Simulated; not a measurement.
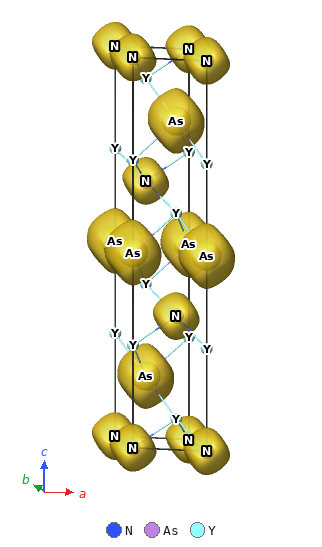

*Y2AsN. Isosurface of the ELF at 0.6 (yellow), seen slightly off an axis. Only the valence region is drawn (cores and ρ < 0.01 e/Å³ removed). Sticks mark near contacts.*

Space group R-3m; started from the ordered alloy on rocksalt lattice prototype, which need not be the ambient phase.

Method: DFT, PBE, plane waves, PAW.

Core electrons are frozen (PAW), and the valence fields are smoothed inside the atomic spheres.

Question: Where are the electrons localised?

Answer: At this value the surface marks out three regions wrapped around As (the valence shell of each) and three regions wrapped around N (the valence shell of each), counted in one cell of 12 atoms. Any copies at cell faces, edges or corners count once.

Values along some short contacts:
Y–N (2.54 Å): the ELF peaks at about 0.80 in the valence shell of N, 0.7 Å from its nucleus, and drops to about 0.15 between the two atoms: an ionic contact with no shared pair. Y–As (2.84 Å): the ELF is about 0.35 at the midpoint.

Cost: the PBE relaxation behind this (4 atoms in its input) took 2.1 min of wall time on 2 threads (processor not recorded). Command: `dft run input.yaml --threads 2 --pin off --max-ram 2211MiB --backend cpu --events-out ev --progress --plain --runs-dir out`. The program was a development build.
